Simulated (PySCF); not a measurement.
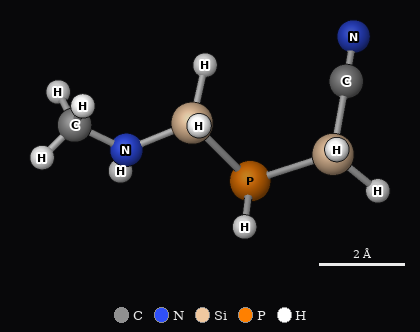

The input geometry (ball-and-stick view, seen on its broad side).

# Run report: C₂H₉N₂PSi₂, NMR shielding calculation

System: C₂H₉N₂PSi₂.
Method: GIAO OLYP/pcSseg-1 NMR shielding, non-relativistic, gas phase (PySCF 2.14.0).

Some settings of this run were made unusual or wrong on purpose. The geometry comes from this level: GFN2-xTB.

The input:
```
{"job": {"kind": "nmr", "xc": "OLYP", "basis": "pcSseg-1", "pop": true, "scf": {"level_shift": 0.9, "max_cycle": 80}}, "charge": 0, "multiplicity": 1}
C     -3.149192     0.498183    -0.373234
N     -1.916275    -0.200336    -0.643053
Si    -0.402904     0.282666    -0.010875
P      1.019365    -1.213094    -0.890546
Si     2.837271    -0.765372     0.303094
C      3.418935     0.919677    -0.248409
N      3.760561     1.956059    -0.596019
H     -3.333001     1.307123    -1.086759
H     -3.093404     0.930952     0.622296
H     -3.990943    -0.195480    -0.410237
H     -1.939303    -0.686670    -1.528180
H     -0.515538     0.211004     1.452361
H      0.105482     1.613325    -0.378575
H      0.633894    -2.273073    -0.095617
H      3.890347    -1.721436    -0.044986
H      2.667105    -0.654585     1.756559
```

The first line tells a small driver script what to run in PySCF; the rest is the geometry in Å.

Machine: 1 CPU thread, shared host.

Launch command:
```bash
OMP_NUM_THREADS=1 python <driver script> task.json out
```

Output:
```
final grid: 128528 points
cycle   1  E = -1111.0784024578  dE =  6.485e-01  |g| = 9.407e-01  |ddm| = 3.547e+00
cycle   2  E = -1111.2970407248  dE = -2.186e-01  |g| = 4.790e-01  |ddm| = 7.841e-01
cycle   3  E = -1111.3382540710  dE = -4.121e-02  |g| = 2.052e-01  |ddm| = 3.290e-01
cycle   4  E = -1111.3475075134  dE = -9.253e-03  |g| = 1.001e-01  |ddm| = 1.732e-01
cycle   5  E = -1111.3502496883  dE = -2.742e-03  |g| = 4.538e-02  |ddm| = 1.092e-01
cycle   6  E = -1111.3510186921  dE = -7.690e-04  |g| = 2.435e-02  |ddm| = 6.792e-02
cycle   7  E = -1111.3513042151  dE = -2.855e-04  |g| = 1.591e-02  |ddm| = 4.533e-02
cycle   8  E = -1111.3514344182  dE = -1.302e-04  |g| = 1.086e-02  |ddm| = 3.118e-02
cycle   9  E = -1111.3514993314  dE = -6.491e-05  |g| = 7.287e-03  |ddm| = 2.217e-02
cycle  10  E = -1111.3515315449  dE = -3.221e-05  |g| = 5.189e-03  |ddm| = 1.570e-02
cycle  11  E = -1111.3515486952  dE = -1.715e-05  |g| = 3.839e-03  |ddm| = 1.149e-02
cycle  12  E = -1111.3515580700  dE = -9.375e-06  |g| = 2.936e-03  |ddm| = 8.456e-03
cycle  13  E = -1111.3515634212  dE = -5.351e-06  |g| = 2.223e-03  |ddm| = 6.311e-03
cycle  14  E = -1111.3515664330  dE = -3.012e-06  |g| = 1.766e-03  |ddm| = 4.702e-03
cycle  15  E = -1111.3515682317  dE = -1.799e-06  |g| = 1.365e-03  |ddm| = 3.564e-03
cycle  16  E = -1111.3515692835  dE = -1.052e-06  |g| = 1.096e-03  |ddm| = 2.703e-03
cycle  17  E = -1111.3515699289  dE = -6.453e-07  |g| = 8.630e-04  |ddm| = 2.074e-03
cycle  18  E = -1111.3515703168  dE = -3.880e-07  |g| = 6.923e-04  |ddm| = 1.590e-03
cycle  19  E = -1111.3515705584  dE = -2.416e-07  |g| = 5.516e-04  |ddm| = 1.233e-03
cycle  20  E = -1111.3515707065  dE = -1.481e-07  |g| = 4.489e-04  |ddm| = 9.563e-04
cycle  21  E = -1111.3515708003  dE = -9.381e-08  |g| = 3.634e-04  |ddm| = 7.461e-04
cycle  22  E = -1111.3515708609  dE = -6.062e-08  |g| = 2.891e-04  |ddm| = 5.879e-04
cycle  23  E = -1111.3515708994  dE = -3.848e-08  |g| = 2.338e-04  |ddm| = 4.644e-04
cycle  24  E = -1111.3515709239  dE = -2.457e-08  |g| = 1.882e-04  |ddm| = 3.669e-04
cycle  25  E = -1111.3515709397  dE = -1.577e-08  |g| = 1.533e-04  |ddm| = 2.913e-04
cycle  26  E = -1111.3515709501  dE = -1.036e-08  |g| = 1.247e-04  |ddm| = 2.333e-04
cycle  27  E = -1111.3515709568  dE = -6.768e-09  |g| = 1.018e-04  |ddm| = 1.864e-04
cycle  28  E = -1111.3515709613  dE = -4.502e-09  |g| = 8.262e-05  |ddm| = 1.502e-04
cycle  29  E = -1111.3515709644  dE = -3.022e-09  |g| = 6.520e-05  |ddm| = 1.215e-04
cycle  30  E = -1111.3515709663  dE = -1.968e-09  |g| = 5.326e-05  |ddm| = 9.826e-05
cycle  31  E = -1111.3515709676  dE = -1.308e-09  |g| = 4.290e-05  |ddm| = 7.978e-05
cycle  32  E = -1111.3515709685  dE = -8.627e-10  |g| = 3.592e-05  |ddm| = 6.481e-05
cycle  33  E = -1111.3515709691  dE = -5.880e-10  |g| = 2.951e-05  |ddm| = 5.279e-05
level shift removed, Fock matrix diagonalised once more
converged SCF energy = -1111.3515709691

GIAO shielding tensors (ppm)
atom      isotropic    diamagn.    paramagn.     s11        s22        s33       span
  0 C      148.940     240.349     -91.409    123.536    138.468    184.815     61.279
  1 N      242.913     324.719     -81.806    197.689    245.217    285.832     88.142
  2 Si     382.055     884.167    -502.111    336.587    355.230    454.349    117.762
  3 P      623.113     972.336    -349.223    551.523    613.948    703.869    152.346
  4 Si     425.321     880.222    -454.901    393.469    417.337    465.157     71.688
  5 C       70.423     262.893    -192.469    -40.173    -34.362    285.806    325.979
  6 N      -88.649     338.746    -427.395   -282.274   -275.863    292.190    574.464
  7 H       28.535      27.404       1.131     23.286     26.542     35.776     12.490
  8 H       29.117      29.117       0.001     25.234     27.301     34.816      9.582
  9 H       28.630      26.646       1.985     23.439     26.493     35.960     12.521
 10 H       31.827      34.903      -3.076     21.556     33.285     40.640     19.084
 11 H       26.499      32.860      -6.360     23.028     25.726     30.744      7.717
 12 H       26.353      33.868      -7.516     22.175     25.719     31.164      8.989
 13 H       31.237      33.005      -1.768     25.345     28.348     40.017     14.672
 14 H       27.060      26.795       0.265     23.510     24.760     32.909      9.399
 15 H       26.943      28.885      -1.942     23.498     25.031     32.299      8.801
```

What the run reported:

- outcome: converged
- total energy: −1111.351571 hartree
- HOMO: −5.55 eV
- LUMO: −1.24 eV
- dipole moment: 4.16 D
- isotropic shielding, C: 70.4 to 148.9 ppm
- isotropic shielding, N: −88.6 to 242.9 ppm
- isotropic shielding, Si: 382.1 to 425.3 ppm
- isotropic shielding, P: 623.1 ppm
- isotropic shielding, H: 26.4 to 31.8 ppm
- wall time: 70 s
- peak memory: 0.73 GiB

Some settings of this run were drawn to be unusual or wrong. It converged; results that depend on the unusual settings are not reference values.

Hardware used: one thread of Intel Xeon Platinum 8488C. The machine was shared with other jobs.
